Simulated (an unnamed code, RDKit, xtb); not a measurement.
# Isomers of C4H3NOS2, a sample narrowed down, part 2 of 2

A sample of isomers of C4H3NOS2 is drawn. Aim: find which of them has the lowest free energy at 298.15 K, then its properties. The sample is small against all isomers, and the most stable one of this formula need not be in it.

xtb, the unnamed code and PySCF; isolated molecules. The steps go on from the part before.

### 7 Vibrations and thermal terms

The lowest few in one piece go on as finalists. In this search the thermal terms come from GFN2-xTB at its own nearest minimum. The first, c824a:

start.xyz reads:

```xyz
11
c824a
C     -0.989125    -0.152138     1.115033
C      0.426372     0.101238     0.776412
C      2.662650    -0.319730     0.434684
C      1.468165    -0.898426     0.806650
N      0.789318     1.322883     0.416831
O     -1.401149    -1.239145     1.452546
S      2.409935     1.353580     0.089946
S      1.170994    -2.577609     1.260834
H     -1.646415     0.746135     1.032728
H      3.641520    -0.790532     0.352726
H      2.461192    -2.962307     1.097118
```

Launch:

```console
$ xtb start.xyz --gfn 2 --ohess tight
```

The program printed, cut to the lines that bear on the results:

```text
* xtb version 6.7.1
[...]
          :  # basis functions                  47          :
[...]
          :  # electrons                        42          :
[...]
          :  Hamiltonian                  GFN2-xTB          :
[...]
          :  net charge                          0          :
          :  unpaired electrons                  0          :
[...]
   *** convergence criteria satisfied after 13 iterations ***
[...]
   *** GEOMETRY OPTIMIZATION CONVERGED AFTER 8 ITERATIONS ***
[...]
   *** convergence criteria satisfied after 3 iterations ***
[...]
         ::                     SUMMARY                     ::
         :::::::::::::::::::::::::::::::::::::::::::::::::::::
         :: total energy             -23.532752181341 Eh    ::
         :: gradient norm              0.000276820810 Eh/a0 ::
         :: HOMO-LUMO gap              2.021941839019 eV    ::
         ::.................................................::
         :: SCC energy               -23.770454403225 Eh    ::
         :: -> isotropic ES            0.030151888233 Eh    ::
         :: -> anisotropic ES          0.002201705812 Eh    ::
         :: -> anisotropic XC          0.009445030827 Eh    ::
         :: -> dispersion             -0.011490152234 Eh    ::
         :: repulsion energy           0.237702221884 Eh    ::
         :: add. restraining           0.000000000000 Eh    ::
         :: total charge               0.000000000000 e     ::
         :::::::::::::::::::::::::::::::::::::::::::::::::::::
[...]
        21        2.0000           -0.3904819             -10.6256 (HOMO)
        22                         -0.3161768              -8.6036 (LUMO)
[...]
molecular dipole:
                 x           y           z       tot (Debye)
 q only:        1.435       0.400      -0.377
   full:        1.559       0.294      -0.377       4.145
molecular quadrupole (traceless):
[...]
          | TOTAL ENERGY              -23.532752181350 Eh   |
          | TOTAL ENTHALPY            -23.463157295533 Eh   |
          | TOTAL FREE ENERGY         -23.504595512076 Eh   |
          | GRADIENT NORM               0.000276644349 Eh/α |
[...]
```

### 8 Thermal terms of the finalists

As xtb prints them, at 298.15 K, with its own treatment of low modes:

| label | SMILES | spin | lowest mode (cm⁻¹) | zero-point (kcal/mol) | G − E (kcal/mol) |
| --- | --- | --- | --- | --- | --- |
| c824a | O=Cc1nscc1S | singlet | 119 | 38.3 | 17.7 |
| c469a | CSc1nc(=S)c1=O | singlet | 17i | 38.9 | 16.5 |
| c824at | O=Cc1nscc1S | triplet | 135 | 37.5 | 17.3 |

c469a keeps an imaginary mode, a small one that points to a nearly free motion; the harmonic terms are rough for it.

### 9 Last filter: a higher level

Each finalist gets a single point at CCSD(T)/def2-SVP + MP2/def2-TZVPP - MP2/def2-SVP.

c824a, CCSD(T)/def2-SVP:

input.yaml reads:

```yaml
crystal:
  periodic: [false, false, false]
  atoms:
    - {symbol: C, position_ang: [-0.989125, -0.152138, 1.115033]}
    - {symbol: C, position_ang: [0.426372, 0.101238, 0.776412]}
    - {symbol: C, position_ang: [2.662650, -0.319730, 0.434684]}
    - {symbol: C, position_ang: [1.468165, -0.898426, 0.806650]}
    - {symbol: N, position_ang: [0.789318, 1.322883, 0.416831]}
    - {symbol: O, position_ang: [-1.401149, -1.239145, 1.452546]}
    - {symbol: S, position_ang: [2.409935, 1.353580, 0.089946]}
    - {symbol: S, position_ang: [1.170994, -2.577609, 1.260834]}
    - {symbol: H, position_ang: [-1.646415, 0.746135, 1.032728]}
    - {symbol: H, position_ang: [3.641520, -0.790532, 0.352726]}
    - {symbol: H, position_ang: [2.461192, -2.962307, 1.097118]}
basis:
  gaussian: {orbitals: def2-SVP}
magnetization: {spin_polarized: false}
correlation: {method: ccsd_t, frozen_orbitals: {O: 1, "N": 1, S: 5, H: 0, C: 1}}
```

Launch:

```console
$ dft run input.yaml --threads 4 --pin off --max-ram 7830MiB --events-out events.jsonl --progress --plain --runs-dir runs
```

The program printed, cut to the lines that bear on the results:

```text
Warning: RAYON_NUM_THREADS=4 ignored (pool sized by the plan → 4); use --threads N
Functional definition: HF
  name "HF"
[...]
1333 factors; integrals over basis functions are off by at most 1.3e-3 eV
[...]
mean field -29308.57938190 eV, -1077.0704262164 hartree, gradient 7.4e-6 eV, S^2 0.000000; 0 other end points of the search recorded, 0 dependent functions left out; unrestricted orbitals would lower it
16 core orbitals not correlated: weight in the atoms' cores, before any rotation towards them, 1.000 or more for the frozen orbitals, at most 0.000 for the correlated occupied ones
reference -29308.57938190 eV, -1077.0704262164 hartree; 21, 21 occupied and 98, 98 virtual orbitals, 1333 factors
second order -30.60347696 eV of doubles, -0.00000000 eV of singles
cycle   1  -30.35235648 eV  change    2.5e-1 eV  update   1.6e-1
[...]
cycle  11  -31.57113084 eV  change    3.9e-5 eV  update   2.2e-5
perturbative correction -1.38972079 eV, -0.0510712971 hartree
Total energy: -29341.54023353 eV, -1078.2817151721 hartree
```

Run time: 23 s. Hardware: 4 threads of Arm Neoverse V1, shared host; peak memory 0.96 GiB.

### 10 c824a at MP2/def2-TZVPP

Changes to input.yaml since step 9:

```diff
@@ -15,4 +15,6 @@
 basis:
-  gaussian: {orbitals: def2-SVP}
-magnetization: {spin_polarized: false}
-correlation: {method: ccsd_t, frozen_orbitals: {O: 1, "N": 1, S: 5, H: 0, C: 1}}
+  gaussian:
+    orbitals: def2-TZVPP
+correlation:
+  method: mp2
+  frozen_orbitals: {O: 1, "N": 1, S: 5, H: 0, C: 1}
```

Launch:

```console
$ dft run input.yaml --threads 4 --pin off --max-ram 7830MiB --events-out events.jsonl --progress --plain --runs-dir runs
```

The program printed:

```text
Warning: RAYON_NUM_THREADS=4 ignored (pool sized by the plan → 4); use --threads N
Functional definition: HF
  name "HF"
  exchange = exact_x
  correlation = 0
1911 factors; integrals over basis functions are off by at most 1.0e-3 eV
mean field evaluation 1: about -29318.6901 eV, gradient 4.6e1 eV
mean field evaluation 2: about -29319.2800 eV, gradient 4.6e1 eV
mean field evaluation 4: about -29324.9977 eV, gradient 6.1e0 eV
mean field evaluation 8: about -29325.2084 eV, gradient 9.7e-1 eV
mean field evaluation 16: about -29325.2195 eV, gradient 1.1e-6 eV
mean field -29325.21947428 eV, -1077.6819383320 hartree, gradient 1.4e-6 eV, S^2 0.000000; 0 other end points of the search recorded, 0 dependent functions left out; unrestricted orbitals would lower it
16 core orbitals not correlated: weight in the atoms' cores, before any rotation towards them, 1.000 or more for the frozen orbitals, at most 0.000 for the correlated occupied ones
reference -29325.21947428 eV, -1077.6819383320 hartree; 21, 21 occupied and 275, 275 virtual orbitals, 1911 factors
second order -38.17582443 eV of doubles, -0.00000000 eV of singles
Total energy: -29363.39529871 eV, -1079.0848740033 hartree
```

Run time: 9.3 s. Hardware: 4 threads of Arm Neoverse V1, shared host; peak memory 1 GiB.

### 11 c469a at CCSD(T)/def2-SVP

input.yaml reads:

```yaml
basis:
  gaussian:
    orbitals: def2-SVP
crystal:
  periodic: [false, false, false]
  atoms:
    - {symbol: C, position_ang: [-3.136784, -0.054973, 0.720107]}
    - {symbol: C, position_ang: [-0.756535, 0.350187, -0.507345]}
    - {symbol: C, position_ang: [1.147578, 0.519501, 0.133762]}
    - {symbol: C, position_ang: [0.549932, 0.583120, -1.293106]}
    - {symbol: "N", position_ang: [-0.164005, 0.309952, 0.671059]}
    - {symbol: O, position_ang: [0.897266, 0.732405, -2.417048]}
    - {symbol: S, position_ang: [-2.396917, 0.191148, -0.931898]}
    - {symbol: S, position_ang: [2.603544, 0.630790, 0.809638]}
    - {symbol: H, position_ang: [-2.941191, 0.822451, 1.349773]}
    - {symbol: H, position_ang: [-4.215395, -0.180713, 0.558951]}
    - {symbol: H, position_ang: [-2.710100, -0.951040, 1.188662]}
correlation:
  method: ccsd_t
  frozen_orbitals: {O: 1, "N": 1, S: 5, H: 0, C: 1}
```

Launch:

```console
$ dft run input.yaml --threads 4 --pin off --max-ram 7830MiB --events-out events.jsonl --progress --plain --runs-dir runs
```

The program printed, cut to the lines that bear on the results:

```text
Warning: RAYON_NUM_THREADS=4 ignored (pool sized by the plan → 4); use --threads N
Functional definition: HF
  name "HF"
[...]
1331 factors; integrals over basis functions are off by at most 1.1e-3 eV
[...]
mean field -29307.50955045 eV, -1077.0311106354 hartree, gradient 2.7e-6 eV, S^2 0.000000; 2 other end points of the search recorded, 0 dependent functions left out; unrestricted orbitals would lower it
16 core orbitals not correlated: weight in the atoms' cores, before any rotation towards them, 1.000 or more for the frozen orbitals, at most 0.000 for the correlated occupied ones
reference -29307.50955045 eV, -1077.0311106354 hartree; 21, 21 occupied and 98, 98 virtual orbitals, 1331 factors
second order -30.39475141 eV of doubles, -0.00000000 eV of singles
cycle   1  -30.22258925 eV  change    1.7e-1 eV  update   1.7e-1
[...]
cycle  10  -31.47510958 eV  change   -1.3e-5 eV  update   3.9e-5
perturbative correction -1.40748595 eV, -0.0517241547 hartree
Total energy: -29340.39214597 eV, -1078.2395237325 hartree
```

Wall time 24 s (4 threads of Arm Neoverse V1, shared host); peak memory 0.95 GiB.

The reference is strongly spin-contaminated for c824at (⟨S²⟩ 2.37), so the correlated energies there are unreliable.

For c824a, c469a the log finds that unrestricted Hartree-Fock orbitals lie lower, a sign to watch the closed-shell reference there.

### 12 The ranking

Energies in kcal/mol from c824a; G adds the thermal terms to the CCSD(T)/def2-SVP + MP2/def2-TZVPP - MP2/def2-SVP energy. The columns left of the relaxed level are at the tight-binding geometries.

```
 label          SMILES     spin  r2SCAN-D4/def2-SVP  B3LYP-D3(BJ)/def2-SVP  HF/def2-SVP  MP2/def2-SVP  CCSD(T)/def2-SVP + MP2/def2-TZVPP - MP2/def2-SVP     G  share at equilibrium     T1
 c824a     O=Cc1nscc1S  singlet                 0.0                    0.0          0.0           0.0                                               0.0   0.0               100.0 %  0.016
 c469a  CSc1nc(=S)c1=O  singlet                25.9                   27.0         24.7          29.5                                              29.9  28.8               < 0.1 %  0.017
c824at     O=Cc1nscc1S  triplet                67.6                   58.4         44.0         100.1                                              73.0  72.7               < 0.1 %  0.041
```

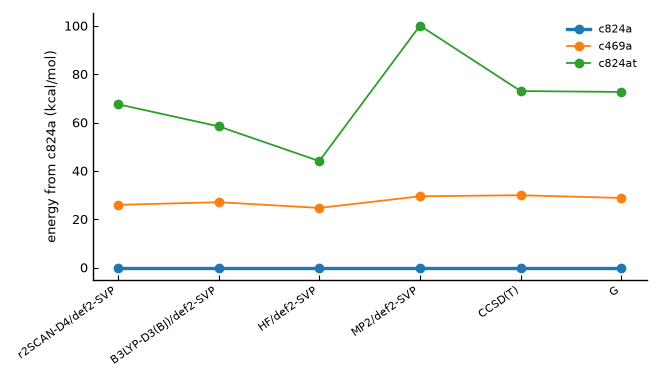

The finalists at each level, measured from c824a.

Lowest found: c824a, `O=Cc1nscc1S`, a singlet. Bond lengths: C1–C2 1.477 Å, C2–C4 1.444 Å, C3–C4 1.378 Å, C2–N5 1.324 Å, C1–O6 1.210 Å, C3–S7 1.727 Å, N5–S7 1.654 Å, C4–S8 1.765 Å, C1–H9 1.116 Å, C3–H10 1.089 Å, S8–H11 1.356 Å. Some angles: C1–C2–C4 124.6°, C1–C2–N5 118.9°, C4–C2–N5 116.5°, C2–C1–O6 123.0°, C2–C4–C3 109.2°, C2–C4–S8 122.9°, C3–C4–S8 127.9°, C4–C3–S7 109.5°, C2–N5–S7 109.8°, C3–S7–N5 94.9°.

```xyz
11

C    -0.9891   -0.1521    1.1150
C     0.4264    0.1012    0.7764
C     2.6627   -0.3197    0.4347
C     1.4682   -0.8984    0.8066
N     0.7893    1.3229    0.4168
O    -1.4011   -1.2391    1.4525
S     2.4099    1.3536    0.0899
S     1.1710   -2.5776    1.2608
H    -1.6464    0.7461    1.0327
H     3.6415   -0.7905    0.3527
H     2.4612   -2.9623    1.0971
```

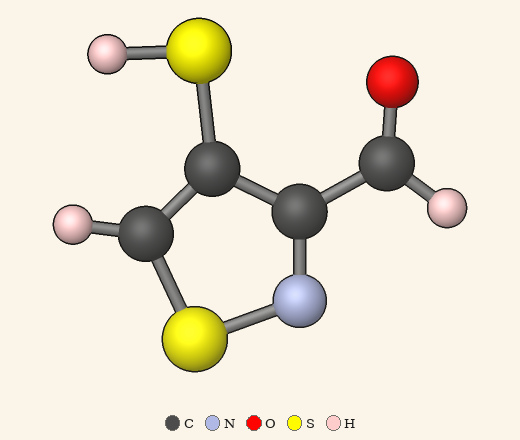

The lowest structure found, seen from a chosen angle (carbon dark grey, nitrogen light blue, oxygen red, sulfur yellow, hydrogen pink).

### 13 What came out

This closing draws on all 2 parts.

```
                                 quantity                                                                  value
                   lowest structure found                                                   O=Cc1nscc1S, singlet
                            next finalist                     CSc1nc(=S)c1=O, singlet, 28.8 kcal/mol higher in G
share at equilibrium, among the finalists                                                                100.0 %
                                   funnel  7 starts, 7 minima at GFN2-xTB, 6 screening runs, 3 relaxed, 3 ranked
```

The lowest structure found is `O=Cc1nscc1S`. Among the finalists first place is clear (28.8 kcal/mol); structures outside the list aren't covered. r2SCAN-D4/def2-SVP, B3LYP-D3(BJ)/def2-SVP, HF/def2-SVP and MP2/def2-SVP already put its bonding pattern lowest among the structures in one piece. The search is not exhaustive (a finite list of starts, one conformer a finalist), so a lower isomer can't be ruled out. Only 4 drawn patterns were tried, so whole families of isomers are missing, and the result ranks this sample alone. The lowest isomer need not be the one that is made and kept in a bottle, which depends on barriers.
